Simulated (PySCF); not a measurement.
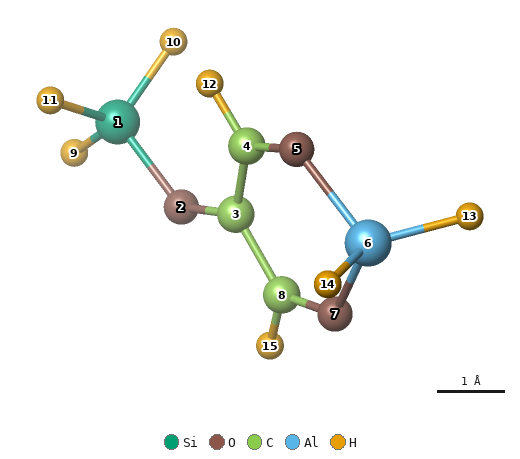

The input geometry (ball-and-stick view, seen at a tilt; atoms are numbered from 1 in the order of the input). Sticks mark near contacts.

**Excited-state calculation, with input and output: C$_{3}$H$_{7}$AlO$_{3}$Si**

- system: C$_{3}$H$_{7}$AlO$_{3}$Si, SMILES [SiH3]OC1=C[O][AlH2-][O+]=C1
- method: TDDFT CAM-B3LYP/def2-SVPD, vertical, IEF-PCM chloroform (non-equilibrium linear response), core orbitals frozen in the response (PySCF 2.14.0)

The geometry comes from this level: PBE0-D3(BJ)/def2-SVP. It belongs to a series of runs on one base structure; here: solvent chloroform.

## Input
```
{"job": {"kind": "uv", "xc": "CAM-B3LYP", "basis": "def2-SVPD", "solvent": "chloroform", "nstates": 6, "ntriplets": 0}, "charge": 0, "multiplicity": 1}
Si    -2.957837     0.369010    -0.010589
O     -1.747762    -0.710851     0.410755
C     -0.399133    -0.612956     0.263769
C      0.226761     0.503042    -0.299081
O      1.478280     0.645190    -0.458886
Al     2.840217    -0.542341    -0.001163
O      1.619094    -1.802211     0.659051
C      0.359621    -1.707900     0.709804
H     -4.227001    -0.291696     0.382948
H     -2.921636     0.637485    -1.480095
H     -2.774814     1.660208     0.718923
H     -0.405271     1.343620    -0.640709
H      3.509360    -1.117134    -1.321164
H      3.673288     0.054068     1.211806
H     -0.200061    -2.556136     1.140595
```

The first line tells a small driver script what to run in PySCF; the rest is the geometry in Å.

Run on 1 CPU thread, shared host.

Command:
```bash
OMP_NUM_THREADS=1 python <driver script> task.json out
```

## Output
```
coarse grid: 14104 points
cycle   1  E = -875.3162916984  dE =  1.222e+00  |g| = 1.058e+00  |ddm| = 6.449e+00
cycle   2  E = -875.0874403367  dE =  2.289e-01  |g| = 1.568e+00  |ddm| = 3.818e+00
cycle   3  E = -875.5315592098  dE = -4.441e-01  |g| = 8.562e-02  |ddm| = 2.330e+00
cycle   4  E = -875.5323635208  dE = -8.043e-04  |g| = 7.082e-02  |ddm| = 1.979e-01
cycle   5  E = -875.5333185998  dE = -9.551e-04  |g| = 9.675e-03  |ddm| = 1.089e-01
cycle   6  E = -875.5333390024  dE = -2.040e-05  |g| = 2.934e-03  |ddm| = 2.568e-02
cycle   7  E = -875.5333411173  dE = -2.115e-06  |g| = 1.001e-03  |ddm| = 8.260e-03
final grid: 128672 points
cycle   8  E = -875.6795480644  dE = -2.276e-05  |g| = 2.053e-03  |ddm| = 1.017e-01
cycle   9  E = -875.6795481141  dE = -4.970e-08  |g| = 2.158e-03  |ddm| = 1.173e-02
cycle  10  E = -875.6795490519  dE = -9.378e-07  |g| = 4.160e-04  |ddm| = 3.255e-03
cycle  11  E = -875.6795490809  dE = -2.902e-08  |g| = 1.623e-04  |ddm| = 8.123e-04
cycle  12  E = -875.6795490866  dE = -5.643e-09  |g| = 4.296e-05  |ddm| = 3.856e-04
cycle  13  E = -875.6795490870  dE = -3.929e-10  |g| = 1.599e-05  |ddm| = 1.001e-04
```

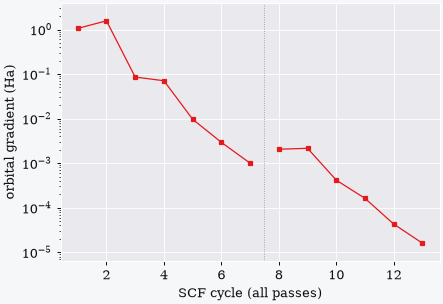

Convergence of the self-consistent field: orbital gradient against the SCF cycle. The dotted line marks the change from a coarse to the final integration grid. The first 7 cycles use a coarse grid, the final grid takes over at cycle 8, and the field converges after 13 cycles in all.

```
converged SCF energy = -875.6795490870

Static polarisability (au): isotropic 122.109, principal 94.667 129.362 142.297

Singlet excitations
state   eV       nm        f      main configurations
  1   3.7391    331.6   0.12692   H->L 0.99
  2   4.5039    275.3   0.00156   H-2->L 0.94
  3   5.5426    223.7   0.03605   H-1->L 0.99
  4   6.0471    205.0   0.01161   H->L+1 0.81, H->L+2 0.09
  5   6.0939    203.5   0.00001   H-3->L 0.58, H-6->L 0.32
  6   6.3636    194.8   0.01697   H->L+2 0.67, H->L+5 0.15
```

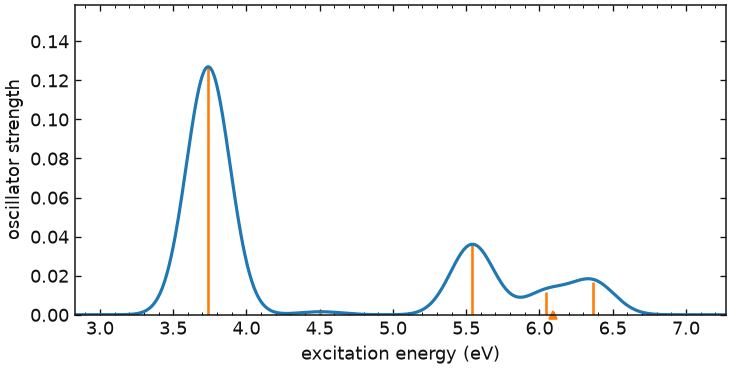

Computed excitations as sticks (degenerate states added up, dark ones marked on the axis), with a Gaussian envelope of 0.35 eV full width at half maximum, scaled to the tallest. Of the 6 states the lowest lies at 3.74 eV (f = 0.127); the strongest line is at 3.74 eV, or 332 nm (f = 0.127).

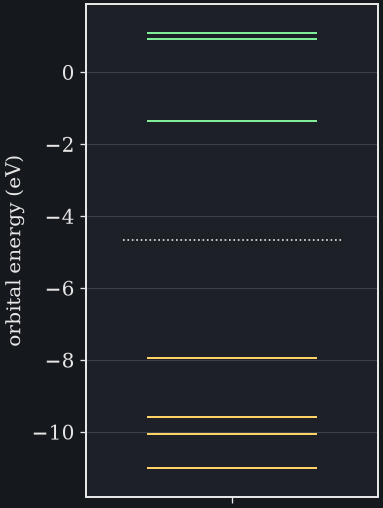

Orbital energies near the frontier; the dotted line parts filled from empty levels, and levels within 0.02 eV of each other stand side by side. Highest filled −7.95 eV, lowest empty −1.35 eV, 6.60 eV apart.

## Summary

```csv
quantity,value
outcome,converged
total energy,−875.679549 hartree
HOMO,−7.95 eV
LUMO,−1.35 eV
dipole moment,5.20 D
mean polarisability,122.11 a.u.
lowest excitation,3.74 eV
wall time,45 s
peak memory,1.2 GiB
```

Hardware used: one thread of Arm Neoverse V1. The machine was shared with other jobs.
